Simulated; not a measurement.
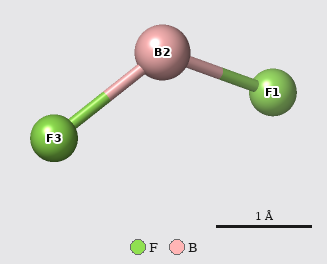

Starting structure of BF$_{2}$ (multiplicity 2) (coarse preliminary run). The picture is a ball-and-stick view, seen at a tilt.

The start comes from a force field.

Theory: UKS PBE-D4/def2-SVP.

Input file:
```yaml
crystal:
  periodic: [false, false, false]
  atoms:
    - {symbol: F, position_ang: [0.586200, -1.188800, 0.183300]}
    - {symbol: B, position_ang: [0.312300, 0.280000, 0.204200]}
    - {symbol: F, position_ang: [-0.909400, 0.843900, -0.400800]}
basis:
  gaussian: {orbitals: def2-SVP}
magnetization: {spin_polarized: true, initial_magnetization: 1}
hamiltonian: {xc: pbe, dispersion: d4}
relax: {f_tol: 0.03, max_steps: 200}
```

> Where does the relaxation end?

The largest move after the best rigid fit is that of F1, 0.15 Å. Largest moves by element: F 0.15 Å, B 0.05 Å. Near-neighbour distances that change, for instance: F1–B2 1.494 → 1.318 Å, B2–F3 1.475 → 1.318 Å. Over 4 geometry steps the energy falls by 21.8 kcal/mol. The largest force component goes from 4.8 to 0.0017 eV/Å.

The structure at the end:

```xyz
3

F     0.5177   -1.0539    0.1614
B     0.2817    0.2430    0.1831
F    -0.8103    0.7460   -0.3578
```

After the run, drawn alike:

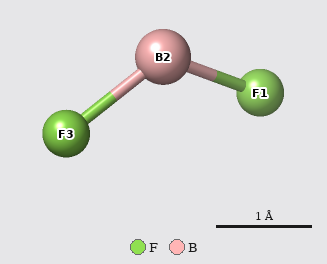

Time and hardware: the run behind this (3 atoms in its input) took 3.3 s of wall time on 2 threads (processor not recorded). The program was a development build.
